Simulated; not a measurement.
**Single-point calculation of WS2**

System: WS2 (slab, 3 atoms in the cell).
Method: DFT, PBE, dispersion d3bj, plane waves, PAW, PAW set soft_1, no spin polarisation.

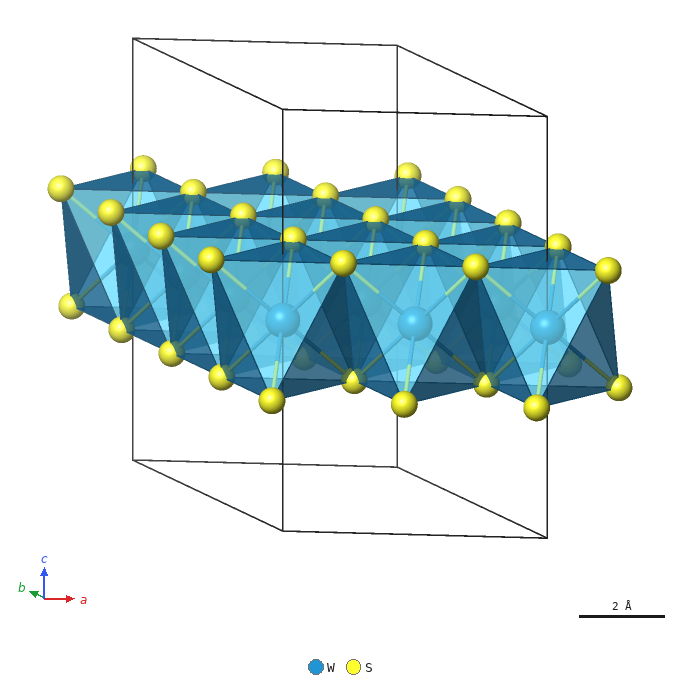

*The structure (polyhedral view of the 2 × 3 repeat of the cell, with the vacuum cut short, seen slightly off an axis; polyhedra are completed across the faces of the cell). An atom can appear more than once, as a periodic image.*

**Input file**
```yaml
crystal:
  lattice:
    - [3.1686762431, 0.0, 0.0]
    - [-1.5843381216, 2.7441541229, 0.0]
    - [0.0, 0.0, 32.0]
  atoms:
    - { symbol: W, position: [0.0, 0.0, 0.5] }
    - { symbol: S, position: [0.3333333333, 0.6666666667, 0.5497770914] }
    - { symbol: S, position: [0.6666666667, 0.3333333333, 0.4502229086] }
  periodic: [true, true, false]
kpoints:
  mp_grid: { grid: [15, 15, 1] }
hamiltonian:
  xc: pbe
  pseudopotentials: { kind: paw, paw: { folder: soft_1 } }
  dispersion: d3bj
scf:
  occupations: { method: gaussian, width: 0.1 }
  algorithm: density_mixing
  initial_density: { chi_scale: 0.1 }
output:
  forces: true
  eigenvalues: true
  stress: true
```

Command:
```bash
dft run input.yaml --threads 4 --pin off --max-ram 12288MiB --backend cpu --events-out ev --progress --plain --runs-dir out
```

**The program's output**
```
Engine: dft, aarch64-unknown-linux-gnu
Pseudopotentials: kind: paw
Pseudopotential: W, paw, valence charge 14, recommended cutoff 420 eV (normal), [file]
Pseudopotential: S, paw, valence charge 6, recommended cutoff 420 eV (normal), [file]
Functional definition: PBE
  parameter kappa = 0.804
  parameter beta = 0.06672455060314922
  exchange = pbe_x(kappa = kappa, mu = beta*pi^2/3)
  correlation = pbe_c(beta = beta)
Crystal: 3 atoms, lattice volume = 278.251 Å³
Basis set: ecut = 420 eV, 5423 PW (Γ), exchange–correlation on 48×48×432 points (8 copies of the dense FFT grid, shifted against one another)
Bands: 17, of which v1, the nominal top of the filled ones, is band 13 counted from 1 (12 counted from 0)
Symmetry: 12 space group operations
Space group: P-3m1 (ITA 164), of the structure as read, at distance tolerance 6.5e-5 Å
k-points: 27 of 225
Non-local potential: W, projectors of the file, l = 0: 3, l = 1: 2, l = 2: 2, l = 3: 1
Non-local potential: S, projectors of the file, l = 0: 2, l = 1: 2, l = 2: 1
PAW form: soft (Blöchl's): semilocal exchange-correlation on the pseudo side does not see the compensation charge
PAW one-centre angular grid: W, 590 points (default); XC on 64 Gauss nodes
PAW one-centre angular grid: S, 110 points (default); XC on 64 Gauss nodes
Initial density: superposition of atomic densities (chi_scale 0.1, normalization cell, long waves kept (reshape's long-wave potential 0.20 eV rms))
Initial wavefunctions: pseudopotential atomic-orbital guess
Functional: x = pbe(κ = 0.804, μ = 0.2195149727645171), c = pbe(β = 0.06672455060314922)
SCF iter   1: F=—  HF=-12192.951831 eV  |F-HF|=—  |Δ(HF+E_count)|=         —  Δρ=1.72e-2  dr2=1.30e0  ethr=3.10e-3  ⟨swp⟩=17.7  Hψ=5167  notcnv=0
preconditioner: auto → LDOS  [metal: Δε(μ)=0.130 eV  Ē_g=8.699 eV  σ=0.100 eV  W_gap=0.48  n_scr=18 (ndim 8)  ℏωp=9.4 eV  f_vac=0.772  D(μ)=1.13/eV (n_scr^D=8)  β→1.0]
SCF iter   2: F=—  HF=-12192.829682 eV  |F-HF|=—  |Δ(HF+E_count)|=   1.22e-1  Δρ=1.14e-2  dr2=1.10e0  ethr=3.10e-3  ⟨swp⟩=6.0  Hψ=1707  notcnv=0  defer=1
SCF iter   3: F=—  HF=-12192.557547 eV  |F-HF|=—  |Δ(HF+E_count)|=   2.72e-1  Δρ=2.04e-3  dr2=1.10e-2  ethr=3.10e-3  ⟨swp⟩=4.5  Hψ=1125  notcnv=0  defer=1
SCF iter   4: F=—  HF=-12192.559210 eV  |F-HF|=—  |Δ(HF+E_count)|=   1.66e-3  Δρ=6.97e-4  dr2=1.24e-3  ethr=4.24e-5  ⟨swp⟩=4.0  Hψ=1418  notcnv=0  defer=1
SCF iter   5: F=—  HF=-12192.558865 eV  |F-HF|=—  |Δ(HF+E_count)|=   3.45e-4  Δρ=1.36e-4  dr2=2.91e-5  ethr=4.78e-6  ⟨swp⟩=3.2  Hψ=1035  notcnv=0  defer=1
SCF iter   6: F=—  HF=-12192.558891 eV  |F-HF|=—  |Δ(HF+E_count)|=   2.57e-5  Δρ=3.11e-5  dr2=3.49e-6  ethr=1.12e-7  ⟨swp⟩=4.0  Hψ=1165  notcnv=0  defer=1
SCF iter   7: F=—  HF=-12192.558893 eV  |F-HF|=—  |Δ(HF+E_count)|=   2.58e-6  Δρ=7.58e-6  dr2=1.40e-7  ethr=1.34e-8  ⟨swp⟩=3.4  Hψ=886  notcnv=0  defer=1
SCF iter   8: F=-12192.558894 eV  HF=-12192.558894 eV  |F-HF|=2.32e-8  |Δ(HF+E_count)|=   2.95e-7  Δρ=2.06e-6  dr2=7.04e-9  ethr=3.85e-10  ⟨swp⟩=14.1  Hψ=3454  notcnv=0
SCF 1 converged in 8 iterations: F = -12192.558894 eV  dr2 = 7.04e-9
  greatest PAW one-centre occupation: 0.999 electrons in one spin orbital (limit 2), on the W atom at site 0 (counted from 0), in its partial waves of l = 0
SCF converged after 8 iterations
Free energy (F): -12192.558894 eV
Harris-Foulkes:  -12192.558894 eV  (|F-HF|=2.32e-8)
Internal energy: -12192.551303 eV  (E = F + TS)
E sigma→0 (E₀):  -12192.555098 eV
Entropy (-TS):   -0.007591 eV (-2.530 meV/atom)
Fermi energy:    -4.846768 eV
--- Per-component energies (eV) ---
  E_band       = -622.830681
  E_kinetic    = 633.586280
  E_local      = -47607.216137  (includes V_loc(G=0)·N_el)
  E_nonlocal   = 43.918792
  E_hartree    = 23442.344769
  E_xc         = -445.289206
  E_vxc        = -396.539315  (∫ρ·V_xc dr)
  E_paw        = -9794.699405  (= ΣΔE_a)
  E_vpaw       = -181.271850  (= ΣTr[D̂ρ^β])
  E_aug_tail   = 0.000155  (compensation charges beyond the density's cutoff)
  E_ewald      = 21535.726365
  E_disp       = -0.922917  (pairwise vdW)
  E_smearing   = -0.007591  (= −TS)
  E_closure    = -0.000000  (closes the sum)
  Σ components = -12192.558894   (vs F -12192.558894, Δ=0.00e0)
--- Forces (eV/Å), atoms counted from 1 ---
  atom   1  W      0.00000000     0.00000000     0.00000000
  atom   2  S     -0.00000000     0.00000000    -0.00143302
  atom   3  S      0.00000000     0.00000000     0.00143302
  max |Σ_I F_I| component: 1.39e-17 eV/Å
--- 2D stress c σ (N/m, compression-positive) ---
       -0.015241       0.000000       0.000000
        0.000000      -0.015241       0.000000
        0.000000       0.000000       0.000000
  P = ½ c Tr σ = -0.0152 N/m
--- Band table (eV; the first three rows and the last of 27) ---
  k-point 0: bands = ["-79.7930", "-43.9524", "-43.9281", "-43.9281", "-20.4253", "-18.9373", "-12.0941", "-8.9580", "-8.9580", "-8.2092", "-5.8999", "-5.6410", "-5.6410", "-5.2979", "-5.2979", "-1.4415", "-1.4415"]
  k-point 1: bands = ["-79.7922", "-43.9496", "-43.9434", "-43.9317", "-20.3466", "-18.9149", "-11.9960", "-9.3110", "-8.9124", "-7.9285", "-6.3653", "-6.0825", "-5.8519", "-4.9640", "-4.8642", "-1.6901", "-1.4712"]
  k-point 2: bands = ["-79.7900", "-43.9866", "-43.9418", "-43.9418", "-20.1178", "-18.8500", "-11.7137", "-9.8496", "-8.8032", "-7.7346", "-7.3013", "-6.5799", "-5.9457", "-4.6869", "-4.3881", "-2.1061", "-1.5077"]
  k-point 26: bands = ["-79.7729", "-44.1691", "-44.1691", "-43.8801", "-17.9616", "-17.9616", "-11.0465", "-10.8952", "-10.8952", "-9.0839", "-9.0839", "-8.9818", "-4.2496", "-4.2496", "-3.8637", "-1.1690", "-1.1690"]
```

**Key numbers**

```csv
quantity,value
outcome,converged
electrons treated,26
free energy,−12192.5589 eV
Fermi energy,−4.847 eV
gap on the k-point mesh,none (metallic)
largest force (length of the vector),0.001 eV/Å
hardware,"4 threads of Arm Neoverse V1, 24 GiB of memory available, shared host"
wall time,2.7 s (CPU time 10 s)
peak memory,0.56 GiB
```

**Notes**

Settings chosen away from the usual ones: scf.algorithm set to density_mixing; scf.initial_density.chi_scale set to 0.1; basis.ecutwfc removed. Spin–orbit coupling is left out, which matters for W.
